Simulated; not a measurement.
# C2H10FNOSi2: molecular dynamics

The plan is to follow the molecule's vibrations and see whether its bonds hold. The start is relaxed first. Runs: 150 steps of 0.25 fs under a Nosé-Hoover thermostat at 500 K; 150 steps of 0.5 fs at constant energy, with velocities drawn for 200 K. SMILES of the start: CN(C)[Si@@H](F)O[SiH3].

All numbers below are computed with an electronic-structure code (RKS PBE/STO-3G).

### 1 Starting point

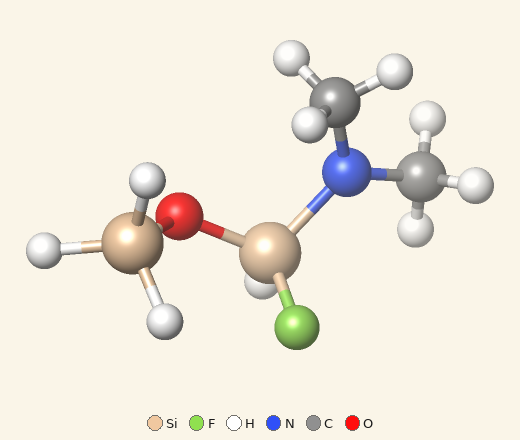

Start, viewed from a chosen angle; silicon light orange, fluorine green, hydrogen white, nitrogen blue, carbon grey, oxygen red.

As a file:

```xyz
17

Si    0.0000    0.0000    0.0000
F     0.0000    0.0000    1.5900
H     1.3768    0.0000   -0.4862
N    -0.8572    1.4851   -0.6061
C    -2.2719    1.4087   -0.9981
H    -2.8245    0.7784   -0.2704
H    -2.7088    2.4290   -1.0098
H    -2.3521    0.9607   -2.0106
C    -0.1354    2.7620   -0.7039
H    -0.2436    3.1711   -1.7300
H    -0.5567    3.4827    0.0276
H     0.9399    2.5975   -0.4831
O    -0.7913   -1.3709   -0.5594
Si   -1.6730   -2.4329    0.3983
H    -1.2634   -2.2870    1.7920
H    -3.0964   -2.1323    0.2761
H    -1.4264   -3.8036   -0.0398
```

### 2 Preparing the start

Input file input.yaml:

```yaml
crystal:
  periodic: [false, false, false]
  atoms:
    - { symbol: Si, position_ang: [0.0, 0.0, 0.0] }
    - { symbol: F, position_ang: [0.0, 0.0, 1.59] }
    - { symbol: H, position_ang: [1.3768, 0.0, -0.4862] }
    - { symbol: "N", position_ang: [-0.8572, 1.4851, -0.6061] }
    - { symbol: C, position_ang: [-2.2719, 1.4087, -0.9981] }
    - { symbol: H, position_ang: [-2.8245, 0.7784, -0.2704] }
    - { symbol: H, position_ang: [-2.7088, 2.429, -1.0098] }
    - { symbol: H, position_ang: [-2.3521, 0.9607, -2.0106] }
    - { symbol: C, position_ang: [-0.1354, 2.762, -0.7039] }
    - { symbol: H, position_ang: [-0.2436, 3.1711, -1.73] }
    - { symbol: H, position_ang: [-0.5567, 3.4827, 0.0276] }
    - { symbol: H, position_ang: [0.9399, 2.5975, -0.4831] }
    - { symbol: O, position_ang: [-0.7913, -1.3709, -0.5594] }
    - { symbol: Si, position_ang: [-1.673, -2.4329, 0.3983] }
    - { symbol: H, position_ang: [-1.2634, -2.287, 1.792] }
    - { symbol: H, position_ang: [-3.0964, -2.1323, 0.2761] }
    - { symbol: H, position_ang: [-1.4264, -3.8036, -0.0398] }
basis:
  gaussian: { orbitals: STO-3G }
hamiltonian:
  xc: pbe
relax:
  f_tol: 0.02
  max_steps: 40
output:
  orbitals: {}
```

Command:

```bash
$ dft run input.yaml --threads 1 --pin off --max-ram 2048MiB --backend cpu --events-out ev --progress --plain --runs-dir out
```

Log (excerpt; [...] marks lines left out):

```text
Warning: RAYON_NUM_THREADS=1 ignored (pool sized by the plan → 1); use --threads N
[...]
Functional definition: PBE
[...]
762 factors; integrals over basis functions are off by at most 1.5e-5 eV
[...]
mean field -23933.09311363 eV, -879.5249494929 hartree, gradient 3.6e-5 eV, S^2 0.000000; 0 other end points of the search recorded, 0 dependent functions left out
[...]
reference -23933.09314202 eV, -879.5249505360 hartree; 37, 37 occupied and 16, 16 virtual orbitals, 762 factors
relax step   1: F+E_penalty+E_count = -23933.09311363 eV  Δ(F+E_penalty+E_count) = +0.000e0 eV  max|allowed force component| = 2.359e0 eV/Å  Δτ_max = 0.0000 Å  (24 SCF iters, accepted)
[...]
relax step   6: F+E_penalty+E_count = -23933.50653643 eV  Δ(F+E_penalty+E_count) = -3.477e-2 eV  max|allowed force component| = 3.144e-1 eV/Å  Δτ_max = 0.0699 Å  (25 SCF iters, accepted)
[...]
relax step  11: F+E_penalty+E_count = -23933.56248160 eV  Δ(F+E_penalty+E_count) = -7.642e-4 eV  max|allowed force component| = 1.082e-1 eV/Å  Δτ_max = 0.0292 Å  (26 SCF iters, accepted)
[...]
relax step  16: F+E_penalty+E_count = -23933.56470159 eV  Δ(F+E_penalty+E_count) = -5.725e-4 eV  max|allowed force component| = 6.359e-2 eV/Å  Δτ_max = 0.0703 Å  (26 SCF iters, accepted)
[...]
relax step  20: F+E_penalty+E_count = -23933.57205229 eV  Δ(F+E_penalty+E_count) = -3.962e-3 eV  max|allowed force component| = 2.122e-1 eV/Å  Δτ_max = 0.1420 Å  (26 SCF iters, accepted)
relax step  21: F+E_penalty+E_count = -23933.57467442 eV  Δ(F+E_penalty+E_count) = -2.622e-3 eV  max|allowed force component| = 1.865e-1 eV/Å  Δτ_max = 0.0572 Å  (26 SCF iters, accepted)
```

### 3 The output, continued: start relaxed

Output, continued (excerpt; [...] marks lines left out):

```text
relax step  22: F+E_penalty+E_count = -23933.57822568 eV  Δ(F+E_penalty+E_count) = -3.551e-3 eV  max|allowed force component| = 1.472e-1 eV/Å  Δτ_max = 0.0997 Å  (27 SCF iters, accepted)
[...]
relax step  25: F+E_penalty+E_count = -23933.58753645 eV  Δ(F+E_penalty+E_count) = -2.154e-3 eV  max|allowed force component| = 1.127e-1 eV/Å  Δτ_max = 0.0480 Å  (26 SCF iters, accepted)
[...]
relax step  28: F+E_penalty+E_count = -23933.59169373 eV  Δ(F+E_penalty+E_count) = -6.283e-4 eV  max|allowed force component| = 6.450e-2 eV/Å  Δτ_max = 0.0932 Å  (25 SCF iters, accepted)
[...]
relax step  31: F+E_penalty+E_count = -23933.59287581 eV  Δ(F+E_penalty+E_count) = -4.746e-4 eV  max|allowed force component| = 2.713e-2 eV/Å  Δτ_max = 0.0378 Å  (26 SCF iters, accepted)
[...]
Atom 7 at    -2.611220     1.023745    -1.366534 Å, force     0.000405     0.000187     0.001268 eV/Å
Atom 8 at    -0.142595     2.332651    -1.258701 Å, force    -0.002557     0.000738     0.001213 eV/Å
Atom 9 at    -0.245542     1.846526    -2.261782 Å, force     0.000029    -0.001008    -0.001577 eV/Å
Atom 10 at    -0.527701     3.372527    -1.356956 Å, force    -0.000307    -0.000137     0.000201 eV/Å
Atom 11 at     0.938690     2.385786    -1.014005 Å, force     0.000789    -0.000063     0.000518 eV/Å
Atom 12 at    -0.084238    -1.247632    -0.307626 Å, force    -0.004989    -0.006550     0.001481 eV/Å
Atom 13 at    -1.408710    -2.304151    -0.010421 Å, force     0.003883     0.003649     0.001587 eV/Å
Atom 14 at    -1.310551    -2.973263     1.287190 Å, force    -0.000948     0.002022    -0.003072 eV/Å
Atom 15 at    -2.718549    -1.654850    -0.077776 Å, force     0.002295    -0.001058     0.000026 eV/Å
Atom 16 at    -1.338131    -3.317775    -1.054082 Å, force     0.000180     0.000066     0.000639 eV/Å
Dipole moment:    -0.039597     0.017739    -0.088926 e Å
```

It took 5.5 min on 1 thread of Arm Neoverse N1, shared host; peak memory 0.19 GiB.

Relaxation path, one in 2:

| step | energy from step 1 (eV) | largest force component (eV/Å) |
| --- | --- | --- |
| 1 | 0.0000 | 2.3591 |
| 3 | -0.2984 | 0.2502 |
| 5 | -0.3787 | 0.5706 |
| 7 | -0.4476 | 0.1212 |
| 9 | -0.4663 | 0.1412 |
| 11 | -0.4694 | 0.1082 |
| 13 | -0.4706 | 0.0286 |
| 15 | -0.4710 | 0.0253 |
| 17 | -0.4722 | 0.0609 |
| 19 | -0.4750 | 0.1146 |
| 21 | -0.4816 | 0.1865 |
| 23 | -0.4897 | 0.0637 |
| 25 | -0.4944 | 0.1127 |
| 27 | -0.4980 | 0.0493 |
| 29 | -0.4990 | 0.0456 |
| 31 | -0.4998 | 0.0271 |
| 33 | -0.5003 | 0.0280 |
| 35 | -0.5004 | 0.0110 |
| 36 | -0.5005 | 0.0066 |

Step 1 is the start.

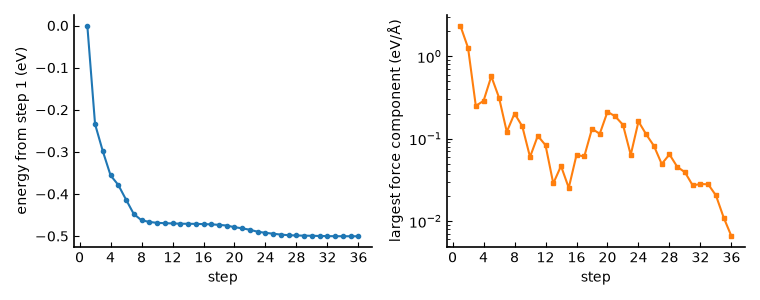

Energy and largest force along the relaxation.

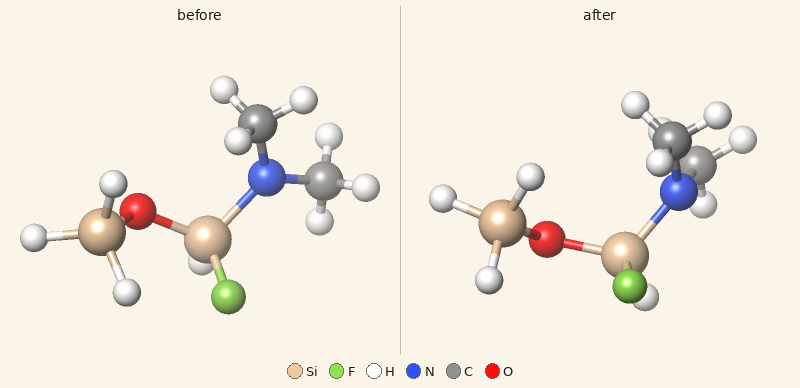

The structure before (left) and after (right), drawn at the same scale.

After: Bond lengths (14 of 16 bonds, heavy atoms first): Si1–F2 1.650 Å, Si1–N4 1.771 Å, N4–C5 1.494 Å, N4–C9 1.493 Å, Si1–O13 1.709 Å, O13–Si14 1.720 Å, Si1–H3 1.461 Å, C5–H6 1.110 Å, C5–H7 1.113 Å, C5–H8 1.120 Å, C9–H10 1.119 Å, C9–H11 1.113 Å, C9–H12 1.110 Å, Si14–H15 1.463 Å. Angles (14 of 28 angles, heavy atoms first): F2–Si1–N4 105.8°, F2–Si1–O13 106.7°, N4–Si1–O13 117.7°, Si1–N4–C5 118.7°, Si1–N4–C9 117.8°, C5–N4–C9 111.5°, Si1–O13–Si14 116.2°, F2–Si1–H3 115.4°, H3–Si1–N4 105.2°, H3–Si1–O13 106.5°, N4–C5–H6 109.2°, N4–C5–H7 110.0°, N4–C5–H8 114.2°, N4–C9–H10 114.0°.

### 4 Run 1

150 steps of 0.25 fs under a Nosé-Hoover thermostat at 500 K, from the relaxed start.

Input file input.yaml:

```yaml
crystal:
  periodic: [false, false, false]
  atoms:
    - { symbol: Si, position_ang: [-0.077443, 0.217325, 0.571873] }
    - { symbol: F, position_ang: [-0.891059, -0.070656, 1.978678] }
    - { symbol: H, position_ang: [1.323921, 0.602548, 0.725517] }
    - { symbol: "N", position_ang: [-0.866041, 1.622788, -0.161799] }
    - { symbol: C, position_ang: [-2.335687, 1.563609, -0.425303] }
    - { symbol: H, position_ang: [-2.839592, 1.055606, 0.42388] }
    - { symbol: H, position_ang: [-2.749552, 2.593717, -0.505552] }
    - { symbol: H, position_ang: [-2.61122, 1.023745, -1.366534] }
    - { symbol: C, position_ang: [-0.142595, 2.332651, -1.258701] }
    - { symbol: H, position_ang: [-0.245542, 1.846526, -2.261782] }
    - { symbol: H, position_ang: [-0.527701, 3.372527, -1.356956] }
    - { symbol: H, position_ang: [0.93869, 2.385786, -1.014005] }
    - { symbol: O, position_ang: [-0.084238, -1.247632, -0.307626] }
    - { symbol: Si, position_ang: [-1.40871, -2.304151, -0.010421] }
    - { symbol: H, position_ang: [-1.310551, -2.973263, 1.28719] }
    - { symbol: H, position_ang: [-2.718549, -1.65485, -0.077776] }
    - { symbol: H, position_ang: [-1.338131, -3.317775, -1.054082] }
basis:
  gaussian: { orbitals: STO-3G }
hamiltonian:
  xc: pbe
md:
  timestep: 0.25
  n_steps: 150
  ensemble: nvt_nose_hoover
  temperature: 500.0
  initial_velocities: maxwell_boltzmann
  seed: 877526
  nose_hoover: { tau: 300.0, chain_length: 1 }
```

Command:

```bash
$ dft run input.yaml --threads 1 --pin off --max-ram 2048MiB --backend cpu --events-out ev --progress --plain --runs-dir out
```

Log (excerpt; [...] marks lines left out):

```text
Warning: RAYON_NUM_THREADS=1 ignored (pool sized by the plan → 1); use --threads N
[...]
Functional definition: PBE
[...]
762 factors; integrals over basis functions are off by at most 1.3e-5 eV
[...]
mean field -23933.59355487 eV, -879.5433403692 hartree, gradient 1.1e-5 eV, S^2 0.000000; 0 other end points of the search recorded, 0 dependent functions left out
[...]
reference -23933.59358287 eV, -879.5433413981 hartree; 37, 37 occupied and 16, 16 virtual orbitals, 762 factors
md step     0: t =     0.00 fs  T =   500.0 K  F+E_penalty+E_count = -23933.59355487 eV  E_kin = 0.969450 eV  conserved = -23932.62410488 eV  (24 SCF iters)
[...]
md step    18: t =     4.50 fs  T =   310.7 K  F+E_penalty+E_count = -23933.22589885 eV  E_kin = 0.602410 eV  conserved = -23932.62350975 eV  (23 SCF iters)
[...]
md step    36: t =     9.00 fs  T =   276.7 K  F+E_penalty+E_count = -23933.15983426 eV  E_kin = 0.536459 eV  conserved = -23932.62349869 eV  (21 SCF iters)
[...]
md step    54: t =    13.50 fs  T =   343.6 K  F+E_penalty+E_count = -23933.28940797 eV  E_kin = 0.666244 eV  conserved = -23932.62352626 eV  (22 SCF iters)
[...]
md step    72: t =    18.00 fs  T =   294.3 K  F+E_penalty+E_count = -23933.19301409 eV  E_kin = 0.570555 eV  conserved = -23932.62316097 eV  (22 SCF iters)
md step    73: t =    18.25 fs  T =   300.4 K  F+E_penalty+E_count = -23933.20491757 eV  E_kin = 0.582421 eV  conserved = -23932.62321871 eV  (22 SCF iters)
```

### 5 The output, continued: dynamics from the start

The log, continued (excerpt; [...] marks lines left out):

```text
md step    74: t =    18.50 fs  T =   309.1 K  F+E_penalty+E_count = -23933.22197496 eV  E_kin = 0.599405 eV  conserved = -23932.62331248 eV  (22 SCF iters)
[...]
md step    93: t =    23.25 fs  T =   257.5 K  F+E_penalty+E_count = -23933.12125757 eV  E_kin = 0.499334 eV  conserved = -23932.62313362 eV  (22 SCF iters)
[...]
md step   112: t =    28.00 fs  T =   291.3 K  F+E_penalty+E_count = -23933.18627667 eV  E_kin = 0.564772 eV  conserved = -23932.62327264 eV  (22 SCF iters)
[...]
md step   131: t =    32.75 fs  T =   290.7 K  F+E_penalty+E_count = -23933.18464613 eV  E_kin = 0.563659 eV  conserved = -23932.62344010 eV  (22 SCF iters)
[...]
md step   149: t =    37.25 fs  T =   222.5 K  F+E_penalty+E_count = -23933.05166973 eV  E_kin = 0.431456 eV  conserved = -23932.62330904 eV  (21 SCF iters)
[...]
Atom 7 at    -2.833738     1.610695    -1.152453 Å, force     0.072371    -0.140880    -0.135728 eV/Å
Atom 8 at    -0.050981     2.389488    -1.238823 Å, force    -0.853869    -0.129683    -2.302348 eV/Å
Atom 9 at    -0.173986     2.130002    -2.360757 Å, force    -0.322211     0.274752     1.152934 eV/Å
Atom 10 at    -0.233332     3.466584    -1.141458 Å, force    -0.473735     0.644982     0.088948 eV/Å
Atom 11 at     1.002974     2.277907    -1.092387 Å, force     1.700221    -0.481822     0.706229 eV/Å
Atom 12 at    -0.233598    -1.216965    -0.465399 Å, force     0.439277     0.802335     0.888948 eV/Å
Atom 13 at    -1.258990    -2.480004     0.128612 Å, force     1.551115     1.095176    -0.663260 eV/Å
Atom 14 at    -1.022628    -2.872766     1.502899 Å, force    -0.220913    -0.149263     0.357766 eV/Å
Atom 15 at    -2.587632    -2.039738    -0.147382 Å, force    -1.137688    -0.242152     0.144846 eV/Å
Atom 16 at    -0.797668    -3.508250    -0.763099 Å, force    -0.342921    -0.780291    -0.154989 eV/Å
Dipole moment:    -0.019382     0.033562     0.112942 e Å
```

It took 19 min on 1 thread of Arm Neoverse N1, shared host; peak memory 0.11 GiB.

### 6 Frames and traces

The trajectory, every 11 steps (energies from step 0):

| time (fs) | T (K) | potential energy change (meV/atom) | conserved energy change (meV/atom) |
| --- | --- | --- | --- |
| 0.0 | 500 | 0.0 | 0.00 |
| 2.8 | 344 | 17.8 | 0.05 |
| 5.5 | 304 | 22.4 | 0.02 |
| 8.2 | 255 | 27.9 | 0.05 |
| 11.0 | 321 | 20.4 | 0.03 |
| 13.8 | 348 | 17.4 | 0.03 |
| 16.5 | 317 | 20.9 | 0.04 |
| 19.2 | 343 | 18.0 | 0.02 |
| 22.0 | 296 | 23.4 | 0.04 |
| 24.8 | 299 | 23.1 | 0.03 |
| 27.5 | 300 | 22.9 | 0.04 |
| 30.2 | 324 | 20.2 | 0.02 |
| 33.0 | 287 | 24.5 | 0.04 |
| 35.8 | 252 | 28.5 | 0.03 |
| 37.5 | 222 | 32.0 | 0.05 |

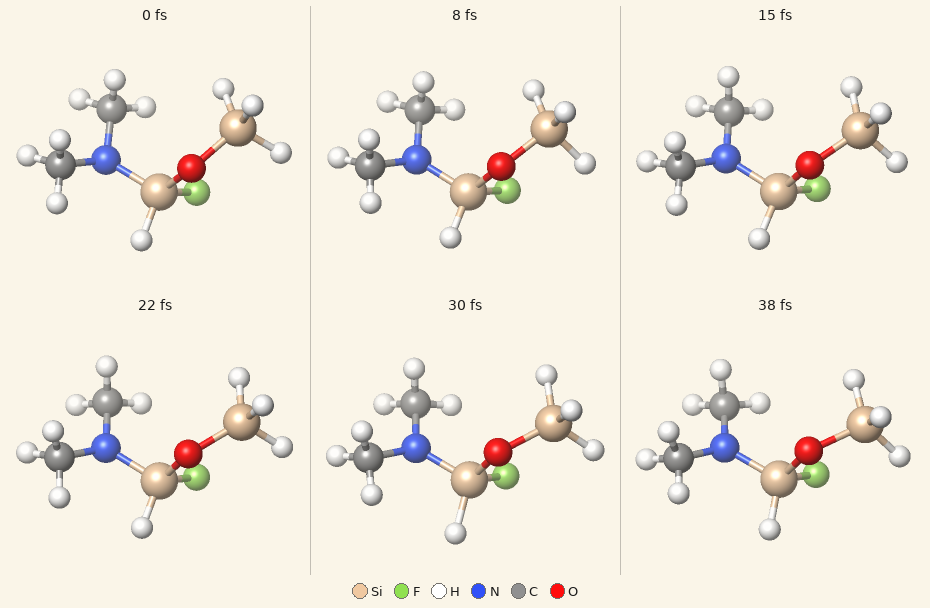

Six frames of the run, seen from a free direction. Sticks join atoms within a bonding distance in each frame.

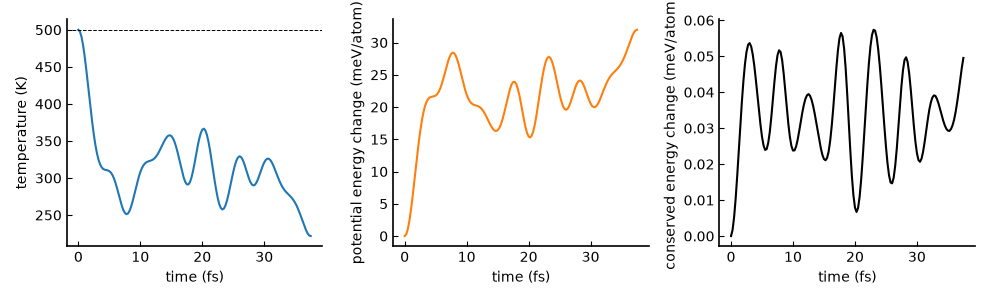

Traces against time; each panel has its own scale. The dashed line is the set temperature.

(Part 1 of 2 ends here.)
